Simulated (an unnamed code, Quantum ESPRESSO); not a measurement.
# Al(111), 5 layers against a metal electrode, part 2 of 6

Aim: potential against charge for Al(111), 5 layers facing a metal electrode, and the capacitance that follows.

Quantum ESPRESSO 7.5; plane-wave DFT, PBE, GBRV ultrasoft pseudopotentials; geometry by the unnamed code with PAW datasets.

So far. Step 2 (Relaxation with the unnamed code):  Held were the atoms numbered 1, 2 and 3; the forces quoted are those on the free ones.

## 3. SCF with pw.x: charge -0.0213 e

ESM with bc3 puts vacuum below and a metal electrode at the cell's upper end, z = c/2, which holds the counter charge and sets the zero of potential. tot_charge counts missing electrons, so a negative value adds electrons. The energies and forces that the log prints for charged cells are not used here.

Level of this step: plane-wave DFT, PBE, GBRV ultrasoft pseudopotentials (Quantum ESPRESSO 7.5).

q0.in reads:

```
&control
  prefix = 'q0'
  outdir = './out'
  pseudo_dir = './pseudo'
  calculation = 'scf'
  tprnfor = .true.
/
&system
  ibrav = 0
  nat = 5
  ntyp = 1
  ecutwfc = 40
  ecutrho = 200
  occupations = 'smearing'
  smearing = 'mv'
  degauss = 0.02
  assume_isolated = 'esm'
  esm_bc = 'bc3'
  tot_charge = -0.0213
/
&electrons
  conv_thr = 1e-08
  mixing_beta = 0.4
  electron_maxstep = 120
  mixing_mode = 'local-TF'
/
ATOMIC_SPECIES
  Al  26.9815  al_pbe_v1.uspp.F.UPF
CELL_PARAMETERS angstrom
  2.86378246382125 0.00000000000000 0.00000000000000
  1.43189123191063 2.48010836458159 0.00000000000000
  0.00000000000000 0.00000000000000 24.35307436090000
ATOMIC_POSITIONS crystal
  Al  0.666666666667 0.666666666667 -0.130734373337
  Al  0.000000000000 0.000000000000 -0.034719038437
  Al  0.333333333333 0.333333333333 0.061296296463
  Al  0.666666666667 0.666666666667 0.156969526821
  Al  0.000000000000 -0.000000000000 0.253922105430
K_POINTS automatic
  12 12 1 0 0 0
```

Started as:

```console
$ OMP_NUM_THREADS=1 mpirun -n 2 pw.x -nk 2 -in q0.in > q0.out
```

The program printed:

```text
Program PWSCF v.7.5 starts
[citation notice left out]

     Parallel version (MPI & OpenMP), running on       2 processor cores
     Number of MPI processes:                 2
     Threads/MPI process:                     1

     MPI processes distributed on     1 nodes
[...]
Current dimensions of program PWSCF are:
     Max number of different atomic species (ntypx) = 10
     Max number of k-points (npk) =  40000
     Max angular momentum in pseudopotentials (lmaxx) =  4
     Message from routine setup:
     using ibrav=0 with symmetry is DISCOURAGED, use correct ibrav instead

     K-points division:     npool     =       2
     Subspace diagonalization in iterative solution of the eigenvalue problem:
     a serial algorithm will be used

     G-vector sticks info
     --------------------
     sticks:   dense  smooth     PW     G-vecs:    dense   smooth      PW
     Sum         409     313    109                55683    39749    7413

     Using Slab Decomposition

     bravais-lattice index     =            0
     lattice parameter (alat)  =       5.4118  a.u.
     unit-cell volume          =    1167.2425 (a.u.)^3
     number of atoms/cell      =            5
     number of atomic types    =            1
     number of electrons       =        15.02
     number of Kohn-Sham states=           12
     kinetic-energy cutoff     =      40.0000  Ry
     charge density cutoff     =     200.0000  Ry
     scf convergence threshold =      1.0E-08
     mixing beta               =       0.4000
     number of iterations used =            8  local-TF  mixing
     Exchange-correlation= SLA  PW   PBE  PBE
                           (   1   4   3   4   0   0   0)

     Effective Screening Medium Method
     =================================
     Boundary Conditions: Vacuum-Slab-Metal
     total charge in unit cell        =  -0.0213
     grid points for fit at edges     =        4

     celldm(1)=   5.411765  celldm(2)=   0.000000  celldm(3)=   0.000000
     celldm(4)=   0.000000  celldm(5)=   0.000000  celldm(6)=   0.000000

     crystal axes: (cart. coord. in units of alat)
               a(1) = (   1.000000   0.000000   0.000000 )
               a(2) = (   0.500000   0.866025   0.000000 )
               a(3) = (   0.000000   0.000000   8.503814 )

     reciprocal axes: (cart. coord. in units 2 pi/alat)
               b(1) = (  1.000000 -0.577350  0.000000 )
               b(2) = (  0.000000  1.154701  0.000000 )
               b(3) = (  0.000000  0.000000  0.117594 )

     PseudoPot. # 1 for Al read from file:
     ./pseudo/al_pbe_v1.uspp.F.UPF
     Pseudo is Ultrasoft + core correction, Zval =  3.0
     Generated by new atomic code, or converted to UPF format
     Using radial grid of  893 points,  3 beta functions with:
                l(1) =   0
                l(2) =   1
                l(3) =   2
     Q(r) pseudized with  8 coefficients,  rinner =    0.900   0.900   0.900
                                                       0.900   0.900

     atomic species   valence    mass     pseudopotential
     Al                3.00    26.98150     Al( 1.00)

      6 Sym. Ops. (no inversion) found

   Cartesian axes

     site n.     atom                  positions (alat units)
         1        Al     tau(   1) = (   1.0000000   0.5773503  -1.1117408  )
         2        Al     tau(   2) = (   0.0000000   0.0000000  -0.2952443  )
         3        Al     tau(   3) = (   0.5000000   0.2886751   0.5212523  )
         4        Al     tau(   4) = (   1.0000000   0.5773503   1.3348397  )
         5        Al     tau(   5) = (   0.0000000   0.0000000   2.1593064  )

     number of k points=    19  Marzari-Vanderbilt smearing, width (Ry)=  0.0200
                       cart. coord. in units 2pi/alat
        k(    1) = (   0.0000000   0.0000000   0.0000000), wk =   0.0138889
        k(    2) = (   0.0000000   0.0962250   0.0000000), wk =   0.0833333
        k(    3) = (   0.0000000   0.1924501   0.0000000), wk =   0.0833333
        k(    4) = (   0.0000000   0.2886751   0.0000000), wk =   0.0833333
        k(    5) = (   0.0000000   0.3849002   0.0000000), wk =   0.0833333
        k(    6) = (   0.0000000   0.4811252   0.0000000), wk =   0.0833333
        k(    7) = (   0.0000000  -0.5773503   0.0000000), wk =   0.0416667
        k(    8) = (   0.0833333   0.1443376   0.0000000), wk =   0.0833333
        k(    9) = (   0.0833333   0.2405626   0.0000000), wk =   0.1666667
        k(   10) = (   0.0833333   0.3367877   0.0000000), wk =   0.1666667
[...]
k(   19) = (   0.3333333  -0.5773503   0.0000000), wk =   0.0277778

     Dense  grid:    55683 G-vectors     FFT dimensions: (  25,  25, 216)

     Smooth grid:    39749 G-vectors     FFT dimensions: (  24,  24, 192)

     Initial potential from superposition of free atoms

     starting charge      14.9877, renormalised to      15.0213

     negative rho (up, down):  1.407E-04 0.000E+00
     Starting wfcs are   20 randomized atomic wfcs

     Self-consistent Calculation

     iteration #  1     ecut=    40.00 Ry     beta= 0.40
     Davidson diagonalization with overlap
     ethr =  1.00E-02,  avg # of iterations =  5.1

     negative rho (up, down):  3.248E-04 0.000E+00

     total energy              =     -33.31938914 Ry
     estimated scf accuracy    <       2.46077993 Ry

     iteration #  2     ecut=    40.00 Ry     beta= 0.40
[...]
negative rho (up, down):  1.053E-03 0.000E+00

[...]
total energy              =     -33.31964116 Ry
     estimated scf accuracy    <       0.78861532 Ry

     iteration #  3     ecut=    40.00 Ry     beta= 0.40
[...]
negative rho (up, down):  4.431E-04 0.000E+00

[...]
total energy              =     -33.36321656 Ry
     estimated scf accuracy    <       0.02316713 Ry

     iteration #  4     ecut=    40.00 Ry     beta= 0.40
[...]
c_bands:  2 eigenvalues not converged
     c_bands:  1 eigenvalues not converged
     c_bands:  1 eigenvalues not converged
     c_bands:  1 eigenvalues not converged
     c_bands:  2 eigenvalues not converged
[...]
negative rho (up, down):  1.492E-04 0.000E+00

[...]
estimated scf accuracy    <       0.02663851 Ry

     iteration #  6     ecut=    40.00 Ry     beta= 0.40
[...]
c_bands:  1 eigenvalues not converged
[...]
negative rho (up, down):  1.034E-05 0.000E+00

[...]
total energy              =     -33.49221468 Ry
     estimated scf accuracy    <       0.01710324 Ry

     iteration #  7     ecut=    40.00 Ry     beta= 0.40
[...]
negative rho (up, down):  5.407E-05 0.000E+00

[...]
total energy              =     -33.48936979 Ry
     estimated scf accuracy    <       0.02510792 Ry

     iteration #  8     ecut=    40.00 Ry     beta= 0.40
[...]
total energy              =     -33.48717649 Ry
     estimated scf accuracy    <       0.01952366 Ry

     iteration #  9     ecut=    40.00 Ry     beta= 0.40
[...]
total energy              =     -33.48718303 Ry
     estimated scf accuracy    <       0.01028011 Ry

     iteration # 10     ecut=    40.00 Ry     beta= 0.40
[...]
c_bands:  4 eigenvalues not converged
     c_bands:  1 eigenvalues not converged
     c_bands:  1 eigenvalues not converged
[...]
negative rho (up, down):  1.198E-08 0.000E+00

[...]
total energy              =     -33.48650831 Ry
     estimated scf accuracy    <       0.01238086 Ry

     iteration # 11     ecut=    40.00 Ry     beta= 0.40
[...]
c_bands:  1 eigenvalues not converged
[...]
negative rho (up, down):  4.975E-06 0.000E+00

[...]
total energy              =     -33.48778205 Ry
     estimated scf accuracy    <       0.00326865 Ry

     iteration # 12     ecut=    40.00 Ry     beta= 0.40
[...]
c_bands:  3 eigenvalues not converged
     c_bands:  1 eigenvalues not converged
     c_bands:  1 eigenvalues not converged
     c_bands:  2 eigenvalues not converged
     c_bands:  1 eigenvalues not converged
[...]
negative rho (up, down):  7.071E-06 0.000E+00

[...]
total energy              =     -33.48876636 Ry
     estimated scf accuracy    <       0.00561735 Ry

     iteration # 13     ecut=    40.00 Ry     beta= 0.40
[...]
c_bands:  1 eigenvalues not converged
     c_bands:  1 eigenvalues not converged
     c_bands:  1 eigenvalues not converged
     c_bands:  1 eigenvalues not converged
[...]
negative rho (up, down):  6.469E-05 0.000E+00

[...]
total energy              =     -33.48990123 Ry
     estimated scf accuracy    <       0.00296767 Ry

     iteration # 14     ecut=    40.00 Ry     beta= 0.40
[...]
c_bands:  1 eigenvalues not converged
     c_bands:  1 eigenvalues not converged
[...]
negative rho (up, down):  5.907E-04 0.000E+00

[...]
total energy              =     -33.49016986 Ry
     estimated scf accuracy    <       0.00344437 Ry

[...]
iteration # 32     ecut=    40.00 Ry     beta= 0.40
[...]
negative rho (up, down):  1.367E-04 0.000E+00

[...]
total energy              =     -33.49098784 Ry
     estimated scf accuracy    <       0.00000008 Ry

     iteration # 33     ecut=    40.00 Ry     beta= 0.40
[...]
c_bands:  5 eigenvalues not converged
[...]
negative rho (up, down):  1.362E-04 0.000E+00

[...]
total energy              =     -33.49099258 Ry
     estimated scf accuracy    <       0.00000013 Ry

     iteration # 34     ecut=    40.00 Ry     beta= 0.40
[...]
negative rho (up, down):  1.395E-04 0.000E+00

[...]
total energy              =     -33.49098546 Ry
     estimated scf accuracy    <       0.00000011 Ry

     iteration # 35     ecut=    40.00 Ry     beta= 0.40
[...]
negative rho (up, down):  1.410E-04 0.000E+00

[...]
total energy              =     -33.49098729 Ry
     estimated scf accuracy    <       0.00000012 Ry

     iteration # 36     ecut=    40.00 Ry     beta= 0.40
[...]
negative rho (up, down):  1.460E-04 0.000E+00

[...]
total energy              =     -33.49098843 Ry
     estimated scf accuracy    <       0.00000009 Ry

     iteration # 37     ecut=    40.00 Ry     beta= 0.40
[...]
negative rho (up, down):  1.429E-04 0.000E+00

[...]
total energy              =     -33.49098349 Ry
     estimated scf accuracy    <       0.00000006 Ry

     iteration # 38     ecut=    40.00 Ry     beta= 0.40
[...]
negative rho (up, down):  1.467E-04 0.000E+00

[...]
total energy              =     -33.49098258 Ry
     estimated scf accuracy    <       0.00000003 Ry

     iteration # 39     ecut=    40.00 Ry     beta= 0.40
[...]
negative rho (up, down):  1.461E-04 0.000E+00

[...]
End of self-consistent calculation

          k = 0.0000 0.0000 0.0000 (  5085 PWs)   bands (ev):

   -12.7296 -12.0288 -10.9201  -9.4092  -7.4894  -5.4593  -3.0440  -0.7462
     0.6815   1.6664   2.2153   3.9364

          k = 0.0000 0.0962 0.0000 (  5073 PWs)   bands (ev):

   -12.5626 -11.8624 -10.7546  -9.2449  -7.3258  -5.3014  -2.8874  -0.5914
     0.8446   1.8237   2.3766   4.0782

          k = 0.0000 0.1925 0.0000 (  5045 PWs)   bands (ev):

   -12.0626 -11.3641 -10.2591  -8.7531  -6.8367  -4.8286  -2.4223  -0.1395
     1.3231   2.2591   2.8268   3.4113

          k = 0.0000 0.2887 0.0000 (  4993 PWs)   bands (ev):

   -11.2326 -10.5371  -9.4371  -7.9380  -6.0295  -4.0462  -1.6871   0.1107
     0.8779   1.0470   2.0183   2.2267

          k = 0.0000 0.3849 0.0000 (  4984 PWs)   bands (ev):

   -10.0778  -9.3869  -8.2948  -6.8086  -4.9292  -3.0277  -2.3443  -1.6480
    -0.6403  -0.3452   0.7952   1.8499

          k = 0.0000 0.4811 0.0000 (  4934 PWs)   bands (ev):

    -8.6061  -7.9223  -6.8451  -5.4064  -4.7705  -4.1915  -3.3859  -2.8067
    -1.4999  -1.4641   0.3248   0.9431

[...]
the Fermi energy is    -1.8419 ev

!    total energy              =     -33.49098104 Ry
     estimated scf accuracy    <          7.6E-09 Ry
     smearing contrib. (-TS)   =      -0.00031100 Ry
     internal energy E=F+TS    =     -33.49067004 Ry

     The total energy is F=E-TS. E is the sum of the following terms:
     one-electron contribution =   -3670.29933644 Ry
     hartree contribution      =    1837.26194475 Ry
     xc contribution           =     -21.29082892 Ry
     ewald contribution        =    1820.83755058 Ry

     convergence has been achieved in  39 iterations

     negative rho (up, down):  1.461E-04 0.000E+00

     Forces acting on atoms (cartesian axes, Ry/au):

     atom    1 type  1   force =    -0.00000000   -0.00000000   -0.00214858
     atom    2 type  1   force =     0.00000000    0.00000000    0.00280909
     atom    3 type  1   force =    -0.00000000   -0.00000000   -0.00092233
     atom    4 type  1   force =     0.00000000    0.00000000    0.00034971
     atom    5 type  1   force =    -0.00000000   -0.00000000    0.00011812

     Total force =     0.003673     Total SCF correction =     0.000156

[...]
=------------------------------------------------------------------------------=
   JOB DONE.
=------------------------------------------------------------------------------=
[...]
```

Numbers from this step:

* Fermi energy: -1.842 eV
* vacuum line at the lower end of the cell, over the Fermi level: 4.106 eV
* slope of the potential above: -0.5420 eV/Å
* vacuum line at the upper end of the cell, over the Fermi level: 1.842 eV

The potential energy, planar mean oscillates, so the rows of the table below give means over windows of 2.37 Å about each position, cut where the curve ends. Its maxima inside the range that stand out by 2 % of the span (Å: eV): -2.0: -0.486, 0.3: -0.462, 2.7: -0.543, 5.0: -0.376, 8.5: 3.60. Its minima: -3.2: -14.2, -0.8: -14.1, 1.5: -14.2, 3.8: -14.2, 6.2: -14.2.

Electrostatic potential energy of an electron; zero at the Fermi level. The potential energy, planar mean by z; means over each step:

| z (Å) | potential energy, planar mean (eV) |
| --- | --- |
| -10.99 | 4.11 |
| -8.62 | 4.10 |
| -6.26 | 4.02 |
| -3.89 | -4.75 |
| -1.52 | -6.78 |
| 0.85 | -6.77 |
| 3.22 | -6.77 |
| 5.59 | -6.64 |
| 7.96 | 2.02 |
| 10.33 | 2.83 |

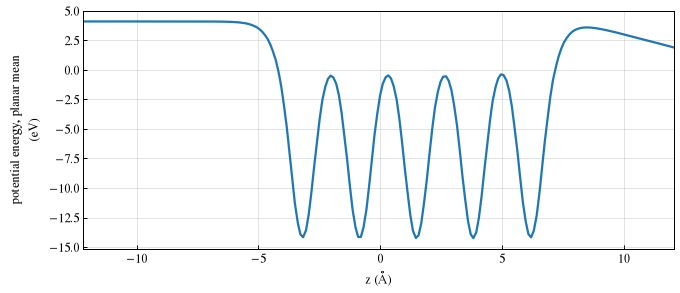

Potential energy, planar mean, plotted against z.

The run needed 39 iterations to bring the estimated error under 1e-08 Ry.

Inside the slab this potential holds the local part of the pseudopotentials, which can be repulsive at the nuclei; only its value in the vacuum has a meaning of its own.

Gauss's law asks for a slope of 180.95 q/A = -0.543 eV/Å in the gap; the run gives -0.542.

## 4. Ground state: charge -0.0107 e

The charge is stepped; where the run before has converged, its density is the start.

q1.in, as its differences from the input of step 3:

```diff
@@ -1,3 +1,3 @@
 &control
-  prefix = 'q0'
+  prefix = 'q1'
   outdir = './out'
@@ -18,3 +18,3 @@
   esm_bc = 'bc3'
-  tot_charge = -0.0213
+  tot_charge = -0.0107
 /
@@ -25,2 +25,3 @@
   mixing_mode = 'local-TF'
+  startingpot = 'file'
 /
```

Started as:

```console
$ cp -r out/q0.save out/q1.save
$ OMP_NUM_THREADS=1 mpirun -n 2 pw.x -nk 2 -in q1.in > q1.out
```

The program printed:

```text
[banner, memory and clock lines left out]
Program PWSCF v.7.5 starts
[...]
Message from routine setup:
[...]
number of electrons       =        15.01
     number of Kohn-Sham states=           12
     kinetic-energy cutoff     =      40.0000  Ry
     charge density cutoff     =     200.0000  Ry
[...]
number of k points=    19  Marzari-Vanderbilt smearing, width (Ry)=  0.0200
[...]
Dense  grid:    55683 G-vectors     FFT dimensions: (  25,  25, 216)
[...]
The initial density is read from file :
[...]
negative rho (up, down):  1.460E-04 0.000E+00
     Starting wfcs are   20 randomized atomic wfcs
[...]
negative rho (up, down):  2.126E-04 0.000E+00
[...]
estimated scf accuracy    <       0.84816662 Ry
[...]
negative rho (up, down):  3.465E-04 0.000E+00
[...]
estimated scf accuracy    <       0.19945516 Ry
[...]
negative rho (up, down):  4.104E-05 0.000E+00
[...]
estimated scf accuracy    <       0.00889561 Ry
[...]
negative rho (up, down):  2.197E-05 0.000E+00
[...]
estimated scf accuracy    <       0.00337336 Ry
[...]
negative rho (up, down):  1.759E-05 0.000E+00
[...]
estimated scf accuracy    <       0.00261404 Ry
[...]
negative rho (up, down):  1.837E-05 0.000E+00
[...]
estimated scf accuracy    <       0.00187765 Ry
[...]
negative rho (up, down):  1.163E-05 0.000E+00
[...]
estimated scf accuracy    <       0.00171528 Ry
[...]
negative rho (up, down):  2.477E-06 0.000E+00
[...]
estimated scf accuracy    <       0.00067323 Ry
[...]
negative rho (up, down):  3.744E-06 0.000E+00
[...]
estimated scf accuracy    <       0.00202133 Ry
[...]
negative rho (up, down):  1.598E-06 0.000E+00
[...]
estimated scf accuracy    <       0.00295502 Ry
[...]
negative rho (up, down):  9.928E-06 0.000E+00
[...]
estimated scf accuracy    <       0.00058955 Ry
[...]
negative rho (up, down):  9.260E-06 0.000E+00
[...]
estimated scf accuracy    <       0.00448440 Ry
[...]
negative rho (up, down):  1.091E-05 0.000E+00
[...]
estimated scf accuracy    <       0.00083150 Ry
[...]
negative rho (up, down):  5.318E-05 0.000E+00
[...]
estimated scf accuracy    <       0.00032356 Ry
[...]
negative rho (up, down):  7.255E-05 0.000E+00
[...]
estimated scf accuracy    <       0.00003831 Ry
[...]
negative rho (up, down):  7.515E-05 0.000E+00
[...]
estimated scf accuracy    <       0.00002919 Ry
[...]
negative rho (up, down):  1.095E-04 0.000E+00
[...]
estimated scf accuracy    <       0.00002958 Ry
[...]
negative rho (up, down):  1.444E-04 0.000E+00
[...]
estimated scf accuracy    <       0.00001587 Ry
[...]
negative rho (up, down):  1.393E-04 0.000E+00
[...]
estimated scf accuracy    <       0.00001103 Ry
[...]
negative rho (up, down):  1.391E-04 0.000E+00
[...]
estimated scf accuracy    <       0.00000409 Ry
[...]
negative rho (up, down):  1.362E-04 0.000E+00
[...]
estimated scf accuracy    <       0.00000199 Ry
[...]
negative rho (up, down):  1.435E-04 0.000E+00
[...]
estimated scf accuracy    <       0.00000117 Ry
[...]
negative rho (up, down):  1.576E-04 0.000E+00
[...]
estimated scf accuracy    <       0.00000028 Ry
[...]
negative rho (up, down):  1.592E-04 0.000E+00
[...]
estimated scf accuracy    <       0.00000010 Ry
[...]
negative rho (up, down):  1.596E-04 0.000E+00
[...]
estimated scf accuracy    <       0.00000010 Ry
[...]
negative rho (up, down):  1.593E-04 0.000E+00
[...]
estimated scf accuracy    <       0.00000008 Ry
[...]
negative rho (up, down):  1.566E-04 0.000E+00
[...]
the Fermi energy is    -2.9536 ev
!    total energy              =     -33.48904477 Ry
     estimated scf accuracy    <          9.7E-09 Ry
     smearing contrib. (-TS)   =      -0.00034057 Ry
     internal energy E=F+TS    =     -33.48870420 Ry
[...]
one-electron contribution =   -3669.07578276 Ry
     hartree contribution      =    1836.03645509 Ry
     xc contribution           =     -21.28692710 Ry
     ewald contribution        =    1820.83755058 Ry
     convergence has been achieved in  27 iterations
     negative rho (up, down):  1.566E-04 0.000E+00
[...]
Total force =     0.003687     Total SCF correction =     0.000095
[...]
```

Read from the output:

```
Fermi energy                                                   : -2.954 eV
vacuum line at the lower end of the cell, over the Fermi level : 4.107 eV
slope of the potential above                                   : -0.2723 eV/Å
vacuum line at the upper end of the cell, over the Fermi level : 2.954 eV
```

The electrode's potential over the Fermi level goes from 1.842 to 2.954 eV, the far face's from 4.106 to 4.107 eV.

(Continued in part 3 of 6.)

[Logs are printed without paths, hosts, clocks, repeated set-up lines and the standing remarks that a program may print on its own settings, such as how far it seeks lower states.]

[Hosts, paths, dates, database ids (printed as entryN), source tags and the programs' standing remarks are cut or masked in the printed files.]

[Maps of the electrostatic potential energy from the unnamed code leave out the sawtooth potential of an applied field or a dipole correction, so their vacuum need not be flat; planar profiles and work functions include it.]
